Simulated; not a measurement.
# CsSe2I6: a trial structure relaxed, part 2 of 3

The task: take a trial cell of CsSe2I6 to zero force and stress.

DFT PBE, scalar-relativistic, plane waves, PAW.

**4. Final relaxation**

The end of the coarse run is made exact in the group found at a tolerance of 0.06 Å and reduced to its primitive cell.

input.yaml reads:

```yaml
crystal:
  lattice:
    - [0.0, 5.8601812023, 5.8601812023]
    - [5.8601812023, 0.0, 5.8601812023]
    - [5.8601812023, 5.8601812023, 0.0]
  atoms:
    - { symbol: Cs, position: [0.0, 0.0, 0.0] }
    - { symbol: Se, position: [0.25, 0.25, 0.25] }
    - { symbol: Se, position: [0.75, 0.75, 0.75] }
    - { symbol: I, position: [0.7081659329, 0.2918340671, 0.2918340671] }
    - { symbol: I, position: [0.2918340671, 0.7081659329, 0.2918340671] }
    - { symbol: I, position: [0.2918340671, 0.7081659329, 0.7081659329] }
    - { symbol: I, position: [0.7081659329, 0.2918340671, 0.7081659329] }
    - { symbol: I, position: [0.2918340671, 0.2918340671, 0.7081659329] }
    - { symbol: I, position: [0.7081659329, 0.7081659329, 0.2918340671] }
basis:
  ecutwfc: 420
kpoints:
  mp_grid: { grid: [6, 6, 6] }
hamiltonian:
  xc: pbe
scf:
  occupations: { method: gaussian, width: 0.1 }
output:
  forces: true
  stress: true
  eigenvalues: true
relax:
  adjacent_minimum: "off"
  f_tol: 0.01
  max_steps: 80
  cell: { stress_tol: 0.05 }
```

Started as:

```sh
$ dft run input.yaml --threads 1 --pin off --max-ram 2048MiB --backend cpu --events-out ev --progress --plain --runs-dir out
```

Log:

```text
Warning: RAYON_NUM_THREADS=1 ignored (pool sized by the plan → 1); use --threads N
Engine: dft, aarch64-unknown-linux-gnu
Pseudopotentials: kind: paw
Pseudopotential: Cs, paw, valence charge 9, recommended cutoff 420 eV (normal), Cs.paw
Pseudopotential: Se, paw, valence charge 16, recommended cutoff 420 eV (normal), Se.paw
Pseudopotential: I, paw, valence charge 17, recommended cutoff 420 eV (normal), I.paw
Functional definition: PBE
  parameter kappa = 0.804
  parameter beta = 0.06672455060314922
  exchange = pbe_x(kappa = kappa, mu = beta*pi^2/3)
  correlation = pbe_c(beta = beta)
Crystal: 9 atoms, lattice volume = 402.497 Å³
Basis set: ecut = 420 eV, 7799 PW (Γ), exchange–correlation on 120×120×120 points (8 copies of the dense FFT grid, shifted against one another)
Bands: 86, of which v1, the nominal top of the filled ones, is band 72 counted from 1 (71 counted from 0)
Symmetry: 48 space group operations
Space group: Fm-3m (ITA 225), of the structure as read, at distance tolerance 7.4e-5 Å
k-points: 16 of 216
Non-local potential: Cs, projectors of the file, l = 0: 3, l = 1: 2, l = 2: 2, l = 3: 2
Non-local potential: Se, projectors of the file, l = 0: 2, l = 1: 2, l = 2: 3, l = 3: 1
Non-local potential: I, projectors of the file, l = 0: 2, l = 1: 2, l = 2: 2, l = 3: 2
PAW form: soft (Blöchl's): semilocal exchange-correlation on the pseudo side does not see the compensation charge
PAW one-centre angular grid: Cs, 194 points (default); XC on 64 Gauss nodes
PAW one-centre angular grid: Se, 590 points (default); XC on 64 Gauss nodes
PAW one-centre angular grid: I, 590 points (default); XC on 64 Gauss nodes
Initial density: superposition of atomic densities (neutral atoms: chi_scale 0, normalization atom), corrected by the library's trained network
Initial wavefunctions: pseudopotential atomic-orbital guess
Functional: x = pbe(κ = 0.804, μ = 0.2195149727645171), c = pbe(β = 0.06672455060314922)
SCF iter   1: F=—  HF=-61680.613931 eV  |F-HF|=—  |Δ(HF+E_count)|=         —  Δρ=7.33e-3  dr2=9.05e-1  ethr=1.77e-3  ⟨swp⟩=9.4  Hψ=5811  notcnv=0  defer=37
preconditioner: auto → LDOS  [metal: Δε(μ)=0.020 eV  Ē_g=9.215 eV  σ=0.100 eV  W_gap=0.11  n_scr=64 (ndim 8)  ℏωp=14.5 eV  f_vac=0.121  D(μ)=24.93/eV (n_scr^D=258)  β→1.0]
SCF iter   2: F=—  HF=-61680.579797 eV  |F-HF|=—  |Δ(HF+E_count)|=   3.41e-2  Δρ=3.60e-3  dr2=8.27e-2  ethr=6.33e-4  ⟨swp⟩=2.3  Hψ=1726  notcnv=0  defer=50
SCF iter   3: F=—  HF=-61680.571267 eV  |F-HF|=—  |Δ(HF+E_count)|=   8.53e-3  Δρ=1.17e-3  dr2=1.13e-2  ethr=5.78e-5  ⟨swp⟩=2.1  Hψ=1849  notcnv=0  defer=50
SCF iter   4: F=—  HF=-61680.569638 eV  |F-HF|=—  |Δ(HF+E_count)|=   1.63e-3  Δρ=2.73e-4  dr2=8.97e-4  ethr=7.90e-6  ⟨swp⟩=2.2  Hψ=2118  notcnv=0  defer=50
SCF iter   5: F=—  HF=-61680.569554 eV  |F-HF|=—  |Δ(HF+E_count)|=   8.46e-5  Δρ=2.11e-4  dr2=2.87e-4  ethr=6.27e-7  ⟨swp⟩=2.5  Hψ=2160  notcnv=0  defer=50
SCF iter   6: F=—  HF=-61680.569479 eV  |F-HF|=—  |Δ(HF+E_count)|=   7.49e-5  Δρ=3.73e-5  dr2=1.50e-5  ethr=2.01e-7  ⟨swp⟩=3.0  Hψ=2454  notcnv=0  defer=50
SCF iter   7: F=—  HF=-61680.569637 eV  |F-HF|=—  |Δ(HF+E_count)|=   1.58e-4  Δρ=1.41e-5  dr2=2.66e-6  ethr=1.05e-8  ⟨swp⟩=2.0  Hψ=1878  notcnv=0  defer=50
SCF iter   8: F=-61680.569636 eV  HF=-61680.569636 eV  |F-HF|=2.44e-8  |Δ(HF+E_count)|=   1.09e-7  Δρ=3.44e-6  dr2=8.12e-8  ethr=6.99e-11  ⟨swp⟩=13.9  Hψ=7597  notcnv=0
SCF 1 converged in 8 iterations: F = -61680.569636 eV  dr2 = 8.12e-8
relax step   1: F+E_penalty+E_count = -61680.56963640 eV  Δ(F+E_penalty+E_count) = +0.000e0 eV  max|allowed force component| = 3.292e-2 eV/Å  Δτ_max = 0.0000 Å  P = +0.313 GPa  Ω = 402.497 Å³  (8 SCF iters, dr2 threshold 1.00e-7 eV, accepted)
Crystal: 9 atoms, lattice volume = 407.226 Å³
Basis set: ecut = 420 eV, 7823 PW (Γ), exchange–correlation on 120×120×120 points (8 copies of the dense FFT grid, shifted against one another)
Initial density: handed on by an earlier stage of this run
Initial wavefunctions: those handed on with the density
iter 1 solved again at ethr=2.68e-6 eV; its pass at ethr=3.10e-3 eV (dr2=3.83e-3 eV) is discarded
SCF iter   1: F=—  HF=-61680.578314 eV  |F-HF|=—  |Δ(HF+E_count)|=         —  Δρ=4.61e-4  dr2=3.40e-3  ethr=2.68e-6  ⟨swp⟩=2.6  Hψ=6111  notcnv=0
preconditioner: auto → LDOS  [metal: Δε(μ)=0.009 eV  Ē_g=9.136 eV  σ=0.100 eV  W_gap=0.05  n_scr=64 (ndim 8)  ℏωp=14.4 eV  f_vac=0.120  D(μ)=29.07/eV (n_scr^D=330)  β→1.0]
SCF iter   2: F=—  HF=-61680.577935 eV  |F-HF|=—  |Δ(HF+E_count)|=   3.79e-4  Δρ=1.65e-4  dr2=3.00e-4  ethr=2.37e-6  ⟨swp⟩=1.9  Hψ=1558  notcnv=0
SCF iter   3: F=—  HF=-61680.577938 eV  |F-HF|=—  |Δ(HF+E_count)|=   2.50e-6  Δρ=1.75e-4  dr2=2.05e-4  ethr=2.10e-7  ⟨swp⟩=2.0  Hψ=2326  notcnv=0
SCF iter   4: F=—  HF=-61680.578041 eV  |F-HF|=—  |Δ(HF+E_count)|=   1.03e-4  Δρ=4.33e-5  dr2=2.43e-5  ethr=1.43e-7  ⟨swp⟩=2.0  Hψ=2160  notcnv=0
SCF iter   5: F=—  HF=-61680.578035 eV  |F-HF|=—  |Δ(HF+E_count)|=   5.93e-6  Δρ=1.84e-5  dr2=2.07e-6  ethr=1.70e-8  ⟨swp⟩=2.1  Hψ=1938  notcnv=0
SCF iter   6: F=—  HF=-61680.578035 eV  |F-HF|=—  |Δ(HF+E_count)|=   6.48e-7  Δρ=5.25e-6  dr2=2.94e-7  ethr=1.44e-9  ⟨swp⟩=2.0  Hψ=2388  notcnv=0
SCF iter   7: F=-61680.578035 eV  HF=-61680.578035 eV  |F-HF|=9.98e-9  |Δ(HF+E_count)|=   1.43e-8  Δρ=9.82e-7  dr2=1.29e-8  ethr=1.71e-10  ⟨swp⟩=10.4  Hψ=6454  notcnv=0
SCF 2 converged in 7 iterations: F = -61680.578035 eV  dr2 = 1.29e-8
relax step   2: F+E_penalty+E_count = -61680.57803452 eV  Δ(F+E_penalty+E_count) = -8.398e-3 eV  max|allowed force component| = 2.529e-3 eV/Å  Δτ_max = 0.0090 Å  P = +0.214 GPa  Ω = 407.226 Å³  energy of the carried Pulay correction = -3.120e-4 eV  (7 SCF iters, dr2 threshold 2.44e-7 eV, accepted)
Crystal: 9 atoms, lattice volume = 415.971 Å³
Basis set: ecut = 420 eV, 8099 PW (Γ), exchange–correlation on 120×120×120 points (8 copies of the dense FFT grid, shifted against one another)
iter 1 solved again at ethr=1.28e-5 eV; its pass at ethr=3.10e-3 eV (dr2=1.83e-2 eV) is discarded
SCF iter   1: F=—  HF=-61680.585405 eV  |F-HF|=—  |Δ(HF+E_count)|=         —  Δρ=8.95e-4  dr2=1.89e-2  ethr=1.28e-5  ⟨swp⟩=2.3  Hψ=6449  notcnv=0
preconditioner: auto → LDOS  [metal: Δε(μ)=0.004 eV  Ē_g=9.111 eV  σ=0.100 eV  W_gap=0.02  n_scr=64 (ndim 8)  ℏωp=14.2 eV  f_vac=0.129  D(μ)=29.74/eV (n_scr^D=330)  β→1.0]
SCF iter   2: F=—  HF=-61680.583673 eV  |F-HF|=—  |Δ(HF+E_count)|=   1.73e-3  Δρ=3.72e-4  dr2=1.07e-3  ethr=1.28e-5  ⟨swp⟩=1.9  Hψ=1571  notcnv=0
SCF iter   3: F=—  HF=-61680.583659 eV  |F-HF|=—  |Δ(HF+E_count)|=   1.33e-5  Δρ=3.65e-4  dr2=9.65e-4  ethr=7.49e-7  ⟨swp⟩=2.0  Hψ=2359  notcnv=0
SCF iter   4: F=—  HF=-61680.583439 eV  |F-HF|=—  |Δ(HF+E_count)|=   2.20e-4  Δρ=7.96e-5  dr2=7.63e-5  ethr=6.75e-7  ⟨swp⟩=2.9  Hψ=2320  notcnv=0
SCF iter   5: F=—  HF=-61680.583573 eV  |F-HF|=—  |Δ(HF+E_count)|=   1.34e-4  Δρ=1.40e-5  dr2=1.65e-6  ethr=5.34e-8  ⟨swp⟩=2.0  Hψ=1897  notcnv=0
SCF iter   6: F=—  HF=-61680.583573 eV  |F-HF|=—  |Δ(HF+E_count)|=   3.25e-7  Δρ=6.24e-6  dr2=3.31e-7  ethr=1.15e-9  ⟨swp⟩=2.4  Hψ=2073  notcnv=0
SCF iter   7: F=-61680.583573 eV  HF=-61680.583573 eV  |F-HF|=4.15e-8  |Δ(HF+E_count)|=   2.76e-9  Δρ=1.87e-6  dr2=4.50e-8  ethr=8.03e-11  ⟨swp⟩=13.1  Hψ=7042  notcnv=0
SCF 3 converged in 7 iterations: F = -61680.583573 eV  dr2 = 4.50e-8
relax step   3: F+E_penalty+E_count = -61680.58357289 eV  Δ(F+E_penalty+E_count) = -5.538e-3 eV  max|allowed force component| = 3.922e-3 eV/Å  Δτ_max = 0.0071 Å  P = +0.009 GPa  Ω = 415.971 Å³  energy of the carried Pulay correction = -8.796e-4 eV  (7 SCF iters, dr2 threshold 1.15e-7 eV, accepted)
Initial wavefunctions: pseudopotential atomic-orbital guess (no wavefunctions were taken with the density)
iter 1 solved again at ethr=5.64e-7 eV; its pass at ethr=3.10e-3 eV (dr2=8.07e-4 eV) is discarded
SCF iter   1: F=—  HF=-61680.511980 eV  |F-HF|=—  |Δ(HF+E_count)|=         —  Δρ=6.12e-4  dr2=9.12e-5  ethr=5.64e-7  ⟨swp⟩=3.4  Hψ=9294  notcnv=0
preconditioner: auto → LDOS  [metal: Δε(μ)=0.010 eV  Ē_g=9.094 eV  σ=0.100 eV  W_gap=0.06  n_scr=64 (ndim 8)  ℏωp=14.2 eV  f_vac=0.130  D(μ)=29.85/eV (n_scr^D=330)  β→1.0]
SCF iter   2: F=—  HF=-61680.584225 eV  |F-HF|=—  |Δ(HF+E_count)|=   7.22e-2  Δρ=5.09e-5  dr2=3.36e-5  ethr=6.38e-8  ⟨swp⟩=3.0  Hψ=2059  notcnv=0
SCF iter   3: F=—  HF=-61680.584157 eV  |F-HF|=—  |Δ(HF+E_count)|=   6.80e-5  Δρ=3.28e-5  dr2=6.34e-6  ethr=2.35e-8  ⟨swp⟩=2.3  Hψ=2031  notcnv=0
SCF iter   4: F=—  HF=-61680.584379 eV  |F-HF|=—  |Δ(HF+E_count)|=   2.22e-4  Δρ=2.01e-5  dr2=3.51e-6  ethr=4.43e-9  ⟨swp⟩=2.3  Hψ=2538  notcnv=0
SCF iter   5: F=—  HF=-61680.584395 eV  |F-HF|=—  |Δ(HF+E_count)|=   1.63e-5  Δρ=6.17e-6  dr2=3.07e-7  ethr=2.45e-9  ⟨swp⟩=2.0  Hψ=1773  notcnv=0
SCF iter   6: F=—  HF=-61680.584396 eV  |F-HF|=—  |Δ(HF+E_count)|=   1.38e-6  Δρ=2.69e-6  dr2=5.29e-8  ethr=2.15e-10  ⟨swp⟩=3.0  Hψ=2847  notcnv=0
SCF iter   7: F=—  HF=-61680.584396 eV  |F-HF|=—  |Δ(HF+E_count)|=   8.03e-9  Δρ=8.03e-7  dr2=7.27e-9  ethr=3.70e-11  ⟨swp⟩=2.0  Hψ=2160  notcnv=0
SCF iter   8: F=—  HF=-61680.584396 eV  |F-HF|=—  |Δ(HF+E_count)|=   7.31e-9  Δρ=2.81e-7  dr2=7.85e-10  ethr=5.09e-12  ⟨swp⟩=2.0  Hψ=1733  notcnv=0
SCF iter   9: F=-61680.584396 eV  HF=-61680.584396 eV  |F-HF|=2.91e-11  |Δ(HF+E_count)|=  6.55e-11  Δρ=1.13e-7  dr2=6.95e-11  ethr=1.00e-12  ⟨swp⟩=5.9  Hψ=6900  notcnv=0
SCF 4 converged in 9 iterations: F = -61680.584396 eV  dr2 = 6.95e-11
relax step   4: F+E_penalty+E_count = -61680.58439622 eV  Δ(F+E_penalty+E_count) = -8.233e-4 eV  max|allowed force component| = 3.833e-3 eV/Å  Δτ_max = 0.0000 Å  P = +0.007 GPa  Ω = 415.971 Å³  stress off target by 7.45e-3 GPa  SCF on the basis re-selected at this cell (its energy is not comparable with the rows above)  (9 SCF iters)
basis re-selected at this cell: Δ(F+E_penalty+E_count) = -8.233e-4 eV, ΔP = -0.001 GPa vs the last step (what re-selecting the basis moved, of the pressure what is left beyond the Pulay correction that the steps carried, after the strain that the cell walked since its last selection, with what the two solves' SCF thresholds leave and, on support functions, any second-order correction that the steps lacked; it is no measure of the basis error at this ecutwfc). This SCF's stress stands 7.45e-3 GPa from its target on what of the cell is left free (relax.cell.stress_tol is 5.00e-2 GPa) and its largest allowed force component is 3.83e-3 eV/Å (relax.f_tol is 1.00e-2 eV/Å): within both
SCF converged after 9 iterations
Free energy (F): -61680.584396 eV
Harris-Foulkes:  -61680.584396 eV  (|F-HF|=2.91e-11)
Internal energy: -61680.435251 eV  (E = F + TS)
E sigma→0 (E₀):  -61680.509823 eV
Entropy (-TS):   -0.149146 eV (-16.572 meV/atom)
Fermi energy:    3.368865 eV
--- Per-component energies (eV) ---
  E_band       = -3446.669682
  E_kinetic    = 1500.951369
  E_local      = -19324.518691  (includes V_loc(G=0)·N_el)
  E_nonlocal   = -1711.654295
  E_hartree    = 9617.573446
  E_xc         = -1140.402014
  E_vxc        = -1079.343370  (∫ρ·V_xc dr)
  E_paw        = -37777.922546  (= ΣΔE_a)
  E_vpaw       = -2067.249910  (= ΣTr[D̂ρ^β])
  E_aug_tail   = -0.001247  (compensation charges beyond the density's cutoff)
  E_ewald      = -12844.461272
  E_smearing   = -0.149146  (= −TS)
  E_closure    = -0.000000  (closes the sum)
  Σ components = -61680.584396   (vs F -61680.584396, Δ=0.00e0)
--- Forces (eV/Å), atoms counted from 1 ---
  atom   1  Cs     0.00000000     0.00000000     0.00000000
  atom   2  Se    -0.00000000    -0.00000000    -0.00000000
  atom   3  Se     0.00000000     0.00000000     0.00000000
  atom   4  I      0.00383312    -0.00000000    -0.00000000
  atom   5  I     -0.00000000     0.00383312     0.00000000
  atom   6  I     -0.00383312     0.00000000     0.00000000
  atom   7  I      0.00000000    -0.00383312     0.00000000
  atom   8  I     -0.00000000    -0.00000000     0.00383312
  atom   9  I      0.00000000     0.00000000    -0.00383312
  max |Σ_I F_I| component: 3.61e-18 eV/Å
--- Stress (GPa, compression-positive) ---
        0.007450       0.000000       0.000000
        0.000000       0.007450       0.000000
        0.000000       0.000000       0.007450
  P = ⅓ Tr σ = 0.0074 GPa (0.074 kbar)
--- Band table (eV; the first three rows and the last of 16) ---
  k-point 0: bands = ["-43.6195", "-43.6195", "-43.6195", "-43.6195", "-43.6194", "-43.6194", "-43.6194", "-43.6194", "-43.6194", "-43.6194", "-41.0937", "-41.0933", "-41.0933", "-41.0924", "-41.0924", "-41.0924", "-41.0922", "-41.0922", "-41.0922", "-41.0918", "-41.0918", "-41.0894", "-41.0574", "-41.0574", "-41.0574", "-41.0543", "-41.0543", "-41.0543", "-41.0527", "-41.0527", "-41.0527", "-41.0495", "-41.0495", "-41.0495", "-41.0451", "-41.0425", "-41.0425", "-41.0425", "-41.0415", "-41.0415", "-16.8480", "-9.1871", "-8.3948", "-8.3948", "-8.3948", "-7.9387", "-7.9387", "-7.7496", "-7.7214", "-3.8394", "-3.8394", "-3.8394", "-0.2037", "0.4549", "0.4549", "0.4549", "0.7778", "0.7778", "0.7778", "2.3648", "2.3648", "2.3648", "2.7838", "2.7838", "2.7838", "2.9182", "2.9182", "3.3364", "3.3364", "3.3364", "3.4574", "3.4574", "3.4574", "3.7322", "3.7322", "3.7322", "8.5193", "8.6173", "8.6173", "8.6173", "9.1218", "9.1702", "9.2238", "9.2238", "10.1282", "10.1282"]
  k-point 1: bands = ["-43.6195", "-43.6195", "-43.6195", "-43.6195", "-43.6194", "-43.6194", "-43.6194", "-43.6194", "-43.6194", "-43.6194", "-41.0937", "-41.0933", "-41.0933", "-41.0924", "-41.0924", "-41.0924", "-41.0922", "-41.0922", "-41.0922", "-41.0918", "-41.0918", "-41.0894", "-41.0574", "-41.0574", "-41.0574", "-41.0544", "-41.0543", "-41.0543", "-41.0527", "-41.0527", "-41.0527", "-41.0496", "-41.0496", "-41.0496", "-41.0451", "-41.0425", "-41.0425", "-41.0425", "-41.0415", "-41.0415", "-16.8480", "-9.1847", "-8.3967", "-8.3852", "-8.3852", "-7.9527", "-7.9527", "-7.7504", "-7.7224", "-3.8567", "-3.8243", "-3.8243", "-0.1128", "0.5038", "0.5038", "0.5344", "0.7594", "0.7594", "0.7674", "2.2785", "2.2785", "2.3871", "2.6467", "2.6467", "2.7117", "3.0907", "3.0907", "3.2241", "3.2854", "3.2854", "3.4214", "3.4462", "3.4462", "3.5638", "3.7265", "3.7265", "8.6667", "8.7484", "8.7484", "8.7630", "9.2382", "9.4020", "9.4020", "9.4346", "10.1928", "10.2674"]
  k-point 2: bands = ["-43.6195", "-43.6195", "-43.6195", "-43.6195", "-43.6194", "-43.6194", "-43.6194", "-43.6194", "-43.6194", "-43.6194", "-41.0937", "-41.0933", "-41.0933", "-41.0924", "-41.0924", "-41.0924", "-41.0922", "-41.0922", "-41.0922", "-41.0918", "-41.0918", "-41.0894", "-41.0574", "-41.0574", "-41.0574", "-41.0544", "-41.0543", "-41.0543", "-41.0527", "-41.0527", "-41.0527", "-41.0496", "-41.0496", "-41.0496", "-41.0451", "-41.0425", "-41.0425", "-41.0425", "-41.0415", "-41.0415", "-16.8479", "-9.1800", "-8.4012", "-8.3640", "-8.3640", "-7.9826", "-7.9826", "-7.7495", "-7.7263", "-3.8908", "-3.7940", "-3.7940", "0.1146", "0.6191", "0.6191", "0.6852", "0.7206", "0.7206", "0.7405", "2.0523", "2.0523", "2.4364", "2.5441", "2.6337", "2.6337", "2.9925", "3.0587", "3.0587", "3.2607", "3.2996", "3.2996", "3.3451", "3.5021", "3.5021", "3.6821", "3.6821", "8.8761", "9.0367", "9.0367", "9.1867", "9.4930", "9.7701", "9.7701", "10.0262", "10.3241", "10.4968"]
  k-point 15: bands = ["-43.6195", "-43.6195", "-43.6195", "-43.6195", "-43.6194", "-43.6194", "-43.6194", "-43.6194", "-43.6194", "-43.6194", "-41.0937", "-41.0933", "-41.0933", "-41.0924", "-41.0924", "-41.0924", "-41.0922", "-41.0922", "-41.0922", "-41.0918", "-41.0918", "-41.0894", "-41.0574", "-41.0574", "-41.0574", "-41.0543", "-41.0543", "-41.0543", "-41.0527", "-41.0527", "-41.0527", "-41.0496", "-41.0496", "-41.0496", "-41.0451", "-41.0425", "-41.0425", "-41.0425", "-41.0415", "-41.0415", "-16.8479", "-9.1480", "-8.4278", "-8.4110", "-8.3735", "-7.9705", "-7.9529", "-7.7477", "-7.7316", "-3.8251", "-3.8240", "-3.8196", "0.0200", "0.7461", "0.7466", "0.8490", "0.9031", "0.9031", "0.9343", "1.9918", "2.0166", "2.1376", "2.3323", "2.6060", "2.7376", "2.7920", "2.8110", "3.0209", "3.0362", "3.0896", "3.1815", "3.3065", "3.3699", "3.5385", "3.6126", "3.6708", "8.8954", "9.3746", "9.4619", "9.7724", "10.2228", "10.2630", "10.4531", "10.6169", "10.7150", "10.7290"]
--- Relaxed structure (3 steps of the walk, 3 accepted, 1 SCFs on fresh bases) ---
  F+E_penalty+E_count = -61680.58439622 eV   max|allowed force component| = 3.833e-3 eV/Å   (the final SCF, on the basis selected at the relaxed cell)
  cell:  # Å, volume = 415.9708 Å³
    - [-1.1974124277304638e-33, 5.924853729462992, 5.924853729462992]
    - [5.924853729462992, -1.8215955017601734e-33, 5.924853729462992]
    - [5.924853729462992, 5.924853729462992, -1.6942112009377835e-33]
  atoms:
    - { symbol: Cs, position: [1.6445485748005748e-19, 6.57819429920233e-20, -1.4800937173205188e-19] }
    - { symbol: Se, position: [0.25, 0.25, 0.25] }
    - { symbol: Se, position: [0.7500000000000002, 0.7500000000000002, 0.7500000000000002] }
    - { symbol: I, position: [0.7067901165686341, 0.29320988343136595, 0.2932098834313659] }
    - { symbol: I, position: [0.29320988343136595, 0.7067901165686341, 0.2932098834313659] }
    - { symbol: I, position: [0.2932098834313659, 0.7067901165686341, 0.7067901165686341] }
    - { symbol: I, position: [0.7067901165686341, 0.2932098834313659, 0.7067901165686341] }
    - { symbol: I, position: [0.29320988343136595, 0.29320988343136595, 0.7067901165686341] }
    - { symbol: I, position: [0.7067901165686341, 0.7067901165686341, 0.2932098834313659] }
```

It took 2.2 min on 1 thread of Arm Neoverse V2, shared host; peak memory 0.89 GiB.

The steps of the relaxation:

```
step  E - E(step 1) (eV/cell)  largest force component (eV/Å)  pressure (GPa)  volume (Å³)
   1                   0.0000                          0.0329            0.31       402.50
   2                  -0.0084                          0.0025            0.21       407.23
   3                  -0.0139                          0.0039            0.01       415.97
   4                  -0.0148                          0.0038            0.01       415.97
```

Step 1 is the start. Step 4 repeats the geometry before it on a plane-wave basis chosen anew for that cell, so its energy need not be comparable with the rows above.

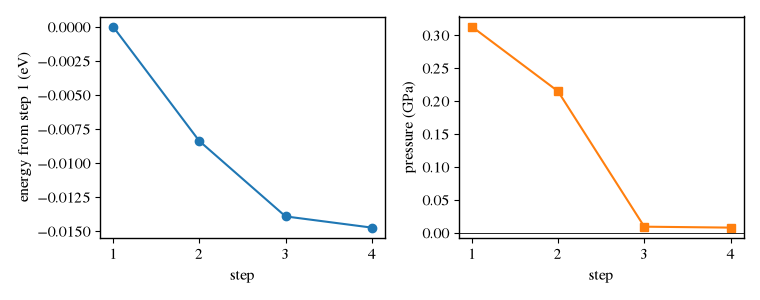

Energy and pressure along the relaxation.

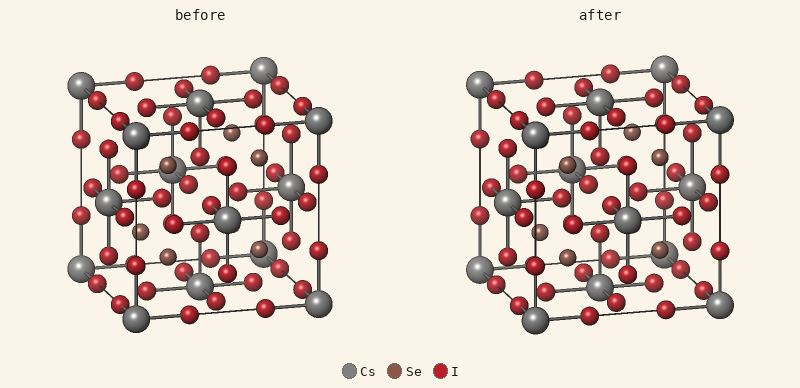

The structure before (left) and after (right) the relaxation, drawn at the same scale.

Lengths and angles in the start's conventional setting:

|  | before | after | change |
| --- | --- | --- | --- |
| a (Å) | 11.720 | 11.850 | +1.1 % |
| b (Å) | 11.720 | 11.850 | +1.1 % |
| c (Å) | 11.720 | 11.850 | +1.1 % |
| volume (Å³/atom) | 44.72 | 46.22 | +3.3 % |
| shortest distance (Å) | 3.420 | 3.465 | +1.3 % |
| space group (0.01 Å) | Fm-3m | Fm-3m | same |

Forces and stress were held to the start's 48 operations: a distortion of lower symmetry was not tested.

(Part 2 of 3 ends here.)
